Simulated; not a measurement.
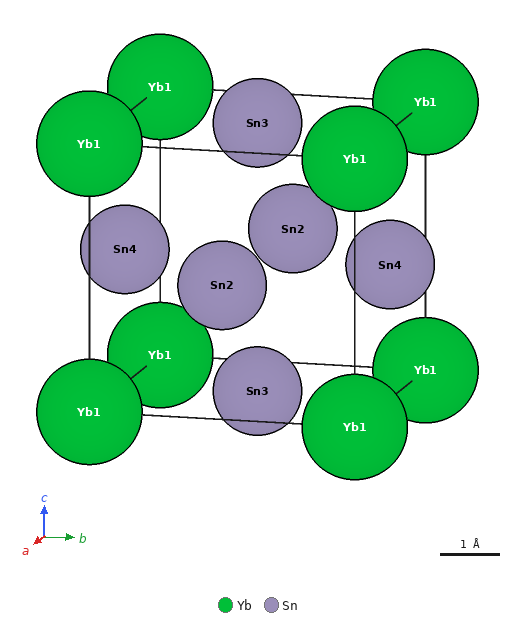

**Figure 1.** The structure (spheres-only view of the cell of the calculation, seen slightly off an axis; atoms are numbered from 1 in the order of the input). An atom can appear more than once, as a periodic image.

Run report: YbSn$_{3}$, single-point calculation

YbSn$_{3}$ (Pm-3m, 4 atoms in the cell), computed with DFT PBEsol, scalar-relativistic, plane waves, PAW, no spin polarisation.

It belongs to a series of runs on one base structure; here: bands on a fine mesh, Fermi surface. Figures and captions count atoms from 1; the log counts them from 0 in places.

## Input file
```yaml
crystal:
  lattice:
    - [4.6829987842, 0.0, 0.0]
    - [0.0, 4.6829987842, 0.0]
    - [0.0, 0.0, 4.6829987842]
  atoms:
    - { symbol: Yb, position: [0.0, 0.0, 0.0] }
    - { symbol: Sn, position: [0.0, 0.5, 0.5] }
    - { symbol: Sn, position: [0.5, 0.5, 0.0] }
    - { symbol: Sn, position: [0.5, 0.0, 0.5] }
basis:
  ecutwfc: 420
  ecutrho_ratio: 4
kpoints:
  mp_grid: { grid: [8, 8, 8] }
hamiltonian:
  xc: pbesol
scf:
  occupations: { method: gaussian, width: 0.05 }
output:
  forces: true
  stress: true
  eigenvalues: true
  eigenstates:
    nscf_kmesh: { grid: [10, 10, 10] }
    de_dk: true
    e_range: [-2.5, 2.5]
  write_density: true
  write_potential: true
  elf: true
  volumetric_format: npy
```

Run on 4 threads of Arm Neoverse V1, 24 GiB of memory available, shared host.

Run as:
```bash
dft run input.yaml --threads 4 --pin off --max-ram 9216MiB --backend cpu --events-out ev --progress --plain --runs-dir out
```

## Output
```
Engine: dft, aarch64-unknown-linux-gnu
Pseudopotentials: kind: paw
Pseudopotential: Yb, paw, valence charge 24, recommended cutoff 420 eV (normal), Yb.paw
Pseudopotential: Sn, paw, valence charge 14, recommended cutoff 420 eV (normal), Sn.paw
Functional definition: PBEsol
  exchange = pbesol_x
  correlation = pbesol_c
Crystal: 4 atoms, lattice volume = 102.700 Å³
Basis set: ecut = 420 eV, 2007 PW (Γ), exchange–correlation on 64×64×64 points (8 copies of the dense FFT grid, shifted against one another)
Bands: 40, of which v1, the nominal top of the filled ones, is band 33 counted from 1 (32 counted from 0)
Symmetry: 48 space group operations
Space group: Pm-3m (ITA 221), of the structure as read, at distance tolerance 4.7e-5 Å
k-points: 35 of 512
Non-local potential: Yb, projectors of the file, l = 0: 3, l = 1: 2, l = 2: 2, l = 3: 3
Non-local potential: Sn, projectors of the file, l = 0: 2, l = 1: 2, l = 2: 2, l = 3: 2
PAW form: soft (Blöchl's): semilocal exchange-correlation on the pseudo side does not see the compensation charge
PAW frozen core: Yb, regenerated for the run's functional, and the local potential with it (the file was generated under x = pbe(κ = 0.804, μ = 0.2195149727645171), c = pbe(β = 0.06672455060314922))
PAW frozen core: Sn, regenerated for the run's functional, and the local potential with it (the file was generated under x = pbe(κ = 0.804, μ = 0.2195149727645171), c = pbe(β = 0.06672455060314922))
PAW one-centre angular grid: Yb, 590 points (default); XC on 64 Gauss nodes
PAW one-centre angular grid: Sn, 590 points (default); XC on 64 Gauss nodes
Initial density: superposition of atomic densities (neutral atoms: chi_scale 0, normalization atom), corrected by the library's trained network
Initial wavefunctions: pseudopotential atomic-orbital guess
Functional: x = pbesol(κ = 0.804, μ = 0.12345679012345678), c = pbesol(β = 0.046)
SCF iter   1: F=—  HF=-31527.821496 eV  |F-HF|=—  |Δ(HF+E_count)|=         —  Δρ=5.48e-3  dr2=2.99e-2  ethr=1.77e-3  ⟨swp⟩=7.3  Hψ=5995  notcnv=0  defer=2
preconditioner: auto → Kerker (q_TF=auto, 2.534 Å⁻¹)  [metal: Δε(μ)=0.031 eV  Ē_g=15.977 eV  σ=0.050 eV  W_gap=0.34  n_scr=26 (ndim 8)  ℏωp=29.3 eV  f_vac=0.000  D(μ)=1.13/eV (n_scr^D=6)]
SCF iter   2: F=—  HF=-31527.816956 eV  |F-HF|=—  |Δ(HF+E_count)|=   4.54e-3  Δρ=2.96e-3  dr2=1.01e-2  ethr=4.53e-5  ⟨swp⟩=2.2  Hψ=2787  notcnv=0  defer=24
SCF iter   3: F=—  HF=-31527.815754 eV  |F-HF|=—  |Δ(HF+E_count)|=   1.20e-3  Δρ=4.12e-4  dr2=3.74e-4  ethr=1.53e-5  ⟨swp⟩=1.0  Hψ=1334  notcnv=0  defer=24
SCF iter   4: F=—  HF=-31527.815785 eV  |F-HF|=—  |Δ(HF+E_count)|=   3.02e-5  Δρ=1.57e-4  dr2=3.08e-5  ethr=5.66e-7  ⟨swp⟩=2.1  Hψ=2447  notcnv=0  defer=24
SCF iter   5: F=—  HF=-31527.815785 eV  |F-HF|=—  |Δ(HF+E_count)|=   3.12e-8  Δρ=8.76e-5  dr2=6.73e-6  ethr=4.67e-8  ⟨swp⟩=2.0  Hψ=2363  notcnv=0  defer=24
SCF iter   6: F=—  HF=-31527.815779 eV  |F-HF|=—  |Δ(HF+E_count)|=   5.88e-6  Δρ=2.87e-5  dr2=9.20e-7  ethr=1.02e-8  ⟨swp⟩=2.0  Hψ=2486  notcnv=0  defer=24
SCF iter   7: F=—  HF=-31527.815782 eV  |F-HF|=—  |Δ(HF+E_count)|=   3.04e-6  Δρ=2.12e-5  dr2=4.41e-7  ethr=1.39e-9  ⟨swp⟩=2.0  Hψ=2490  notcnv=0  defer=24
SCF iter   8: F=—  HF=-31527.815782 eV  |F-HF|=—  |Δ(HF+E_count)|=   1.26e-7  Δρ=6.97e-6  dr2=5.29e-8  ethr=6.68e-10  ⟨swp⟩=3.0  Hψ=2471  notcnv=0  defer=24
SCF iter   9: F=—  HF=-31527.815782 eV  |F-HF|=—  |Δ(HF+E_count)|=   1.43e-8  Δρ=7.15e-7  dr2=1.26e-9  ethr=8.01e-11  ⟨swp⟩=2.0  Hψ=2312  notcnv=0  defer=24
SCF iter  10: F=—  HF=-31527.815782 eV  |F-HF|=—  |Δ(HF+E_count)|=  1.71e-10  Δρ=2.24e-7  dr2=9.77e-11  ethr=1.90e-12  ⟨swp⟩=2.3  Hψ=2348  notcnv=0  defer=24
SCF iter  11: F=-31527.815782 eV  HF=-31527.815782 eV  |F-HF|=7.28e-12  |Δ(HF+E_count)|=  1.82e-11  Δρ=2.95e-8  dr2=1.36e-12  ethr=1.00e-12  ⟨swp⟩=11.5  Hψ=9526  notcnv=0
SCF 1 converged in 11 iterations: F = -31527.815782 eV  dr2 = 1.36e-12
  greatest PAW one-centre occupation: 0.996 electrons in one spin orbital (limit 2), on the Yb atom at site 0 (counted from 0), in its partial waves of l = 0
```

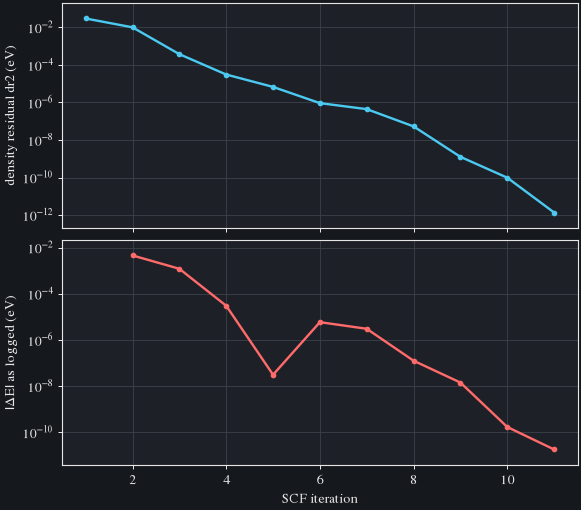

**Figure 2.** Convergence of the self-consistent field: density residual dr2 and size of the energy change against the SCF iteration. The residual falls at every step.

```
NSCF: frozen V_eff on 56 k-points
SCF converged after 11 iterations
Free energy (F): -31527.815782 eV
Harris-Foulkes:  -31527.815782 eV  (|F-HF|=7.28e-12)
Internal energy: -31527.814583 eV  (E = F + TS)
E sigma→0 (E₀):  -31527.815183 eV
Entropy (-TS):   -0.001198 eV (-0.300 meV/atom)
Fermi energy:    12.508339 eV
--- Per-component energies (eV) ---
  E_band       = -129.578528
  E_kinetic    = 920.594662
  E_local      = -8414.014760  (includes V_loc(G=0)·N_el)
  E_nonlocal   = 457.549251
  E_hartree    = 4173.338976
  E_xc         = -1303.213770
  E_vxc        = -497.903320  (∫ρ·V_xc dr)
  E_paw        = -19427.759643  (= ΣΔE_a)
  E_vpaw       = -942.482290  (= ΣTr[D̂ρ^β])
  E_aug_tail   = 0.000001  (compensation charges beyond the density's cutoff)
  E_ewald      = -7936.293015
  E_core_change = 1.983713  (= ΣΔE_core)
  E_smearing   = -0.001198  (= −TS)
  E_closure    = -0.000000  (closes the sum)
  Σ components = -31527.815782   (vs F -31527.815782, Δ=0.00e0)
--- Forces (eV/Å), atoms counted from 1 ---
  atom   1  Yb     0.00000000     0.00000000     0.00000000
  atom   2  Sn     0.00000000     0.00000000     0.00000000
  atom   3  Sn     0.00000000    -0.00000000    -0.00000000
  atom   4  Sn    -0.00000000    -0.00000000     0.00000000
  max |Σ_I F_I| component: 7.57e-29 eV/Å
--- Stress (GPa, compression-positive) ---
       -1.716434       0.000000      -0.000000
        0.000000      -1.716434       0.000000
        0.000000       0.000000      -1.716434
  P = ⅓ Tr σ = -1.7164 GPa (-17.164 kbar)
--- Band table (eV; the first three rows and the last of 35) ---
  k-point 0: bands = ["-39.0535", "-11.4128", "-11.4128", "-11.4128", "-8.9370", "-8.9370", "-8.9370", "-8.9332", "-8.8097", "-8.8097", "-8.7632", "-8.7632", "-8.7632", "-8.7591", "-8.7591", "-8.6613", "-8.6613", "-8.6613", "-8.6488", "1.7136", "7.4720", "7.4720", "9.5663", "9.5663", "9.5663", "11.9064", "11.9064", "11.9064", "11.9943", "12.0642", "12.0642", "12.0642", "13.6703", "14.7869", "14.7869", "14.7869", "15.1485", "15.1485", "15.1485", "15.5731"]
  k-point 1: bands = ["-39.0534", "-11.4173", "-11.4140", "-11.4140", "-8.9356", "-8.9269", "-8.9269", "-8.9262", "-8.8085", "-8.8041", "-8.7645", "-8.7638", "-8.7614", "-8.7614", "-8.7589", "-8.6719", "-8.6719", "-8.6613", "-8.6537", "1.8291", "6.8434", "7.5424", "9.6314", "9.6314", "10.0691", "11.8922", "11.9035", "11.9035", "11.9935", "12.0601", "12.0601", "12.0624", "13.6733", "13.9709", "13.9709", "14.1033", "15.1806", "15.6088", "16.1625", "16.1625"]
  k-point 2: bands = ["-39.0534", "-11.4283", "-11.4168", "-11.4168", "-8.9323", "-8.9069", "-8.8981", "-8.8981", "-8.8057", "-8.7887", "-8.7774", "-8.7678", "-8.7585", "-8.7576", "-8.7576", "-8.7016", "-8.7016", "-8.6674", "-8.6613", "2.1692", "5.7364", "7.7357", "9.8056", "9.8056", "10.8966", "11.7983", "11.8868", "11.8868", "11.9917", "12.0459", "12.0459", "12.0638", "12.5607", "13.2318", "13.2318", "15.0506", "15.2624", "15.3773", "16.4481", "16.4481"]
  k-point 34: bands = ["-39.0530", "-11.4284", "-11.4284", "-11.4284", "-8.8774", "-8.8774", "-8.8774", "-8.8443", "-8.8428", "-8.8428", "-8.8428", "-8.7722", "-8.7722", "-8.7722", "-8.7392", "-8.7392", "-8.6632", "-8.6632", "-8.6632", "5.4512", "5.4512", "5.4512", "7.5730", "9.0163", "9.0163", "9.0163", "11.9834", "11.9834", "11.9834", "12.0111", "12.0111", "12.0111", "12.0229", "12.8790", "16.6925", "16.6925", "17.4638", "17.4638", "17.4638", "18.6857"]
--- Fermi surface from the table of eigenstates, both spin states counted (twice the sheets' area in a run without spin) ---
  How far the three rows differ hints at the mesh's error and does not bound it.
  reading                E - E_F (eV)   area (Å⁻²)  resistivity times mean free path along x, y, z (Ω·m²), under one mean free path over the surface
  by tetrahedra                0.0912       12.581  2.4301e-15  2.4301e-15  2.4301e-15
  by the states' slopes        0.0022       19.812  1.5431e-15  1.5431e-15  1.5431e-15
  on every second point        0.1469        8.959  3.4124e-15  3.4124e-15  3.4124e-15
```

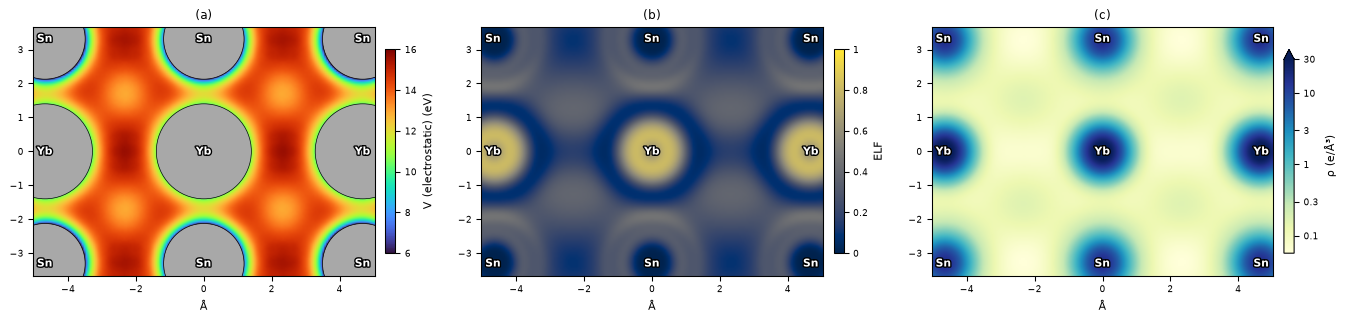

**Figure 3.** (a) electrostatic potential (local pseudopotential plus Hartree) felt by an electron; (b) electron localisation function; (c) valence pseudo-density on the (101) plane of the conventional cell. Grey discs, where drawn, cover atomic cores. Yb–Sn (3.31 Å): the density is about 0.14 e/Å³ at the midpoint; the ELF is about 0.25 at the midpoint and 0.10 at its lowest between the atoms; no localised pair between them. Away from the nuclei the density in this plane falls to 0.06 e/Å³ at its lowest. The strong features right at Yb lie inside the PAW spheres (semicore, d or f shells) and say nothing about bonding. Outside the cores the potential energy rises away from the atoms and is highest about 2.3 Å from the nearest atoms; outside the discs it spans about 9 eV, and its zero is arbitrary. Core electrons are frozen (PAW), so the fields are smoothed inside the atomic spheres.

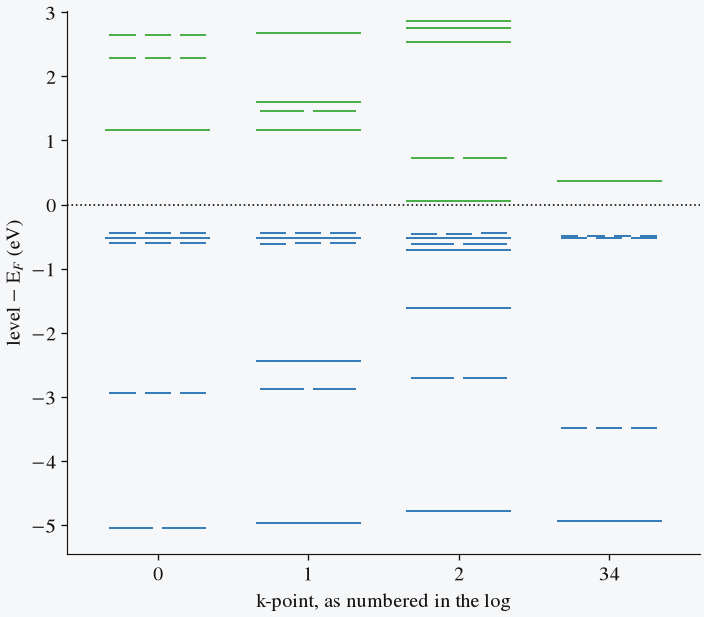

**Figure 4.** Kohn–Sham levels near the Fermi level (dotted) at the few k-points that the log prints; levels within 0.02 eV of each other stand side by side. The system is metallic on the full mesh.

## Summary

```csv
quantity,value
outcome,converged
space group (tolerance 0.01 Å),Pm-3m (221)
electrons treated,66
free energy,−31527.8158 eV
Fermi energy,12.508 eV
gap on the k-point mesh,none (metallic)
pressure,−1.72 GPa
largest force (length of the vector),under 0.001 eV/Å
wall time,5.9 s (CPU time 22 s)
peak memory,0.5 GiB
```
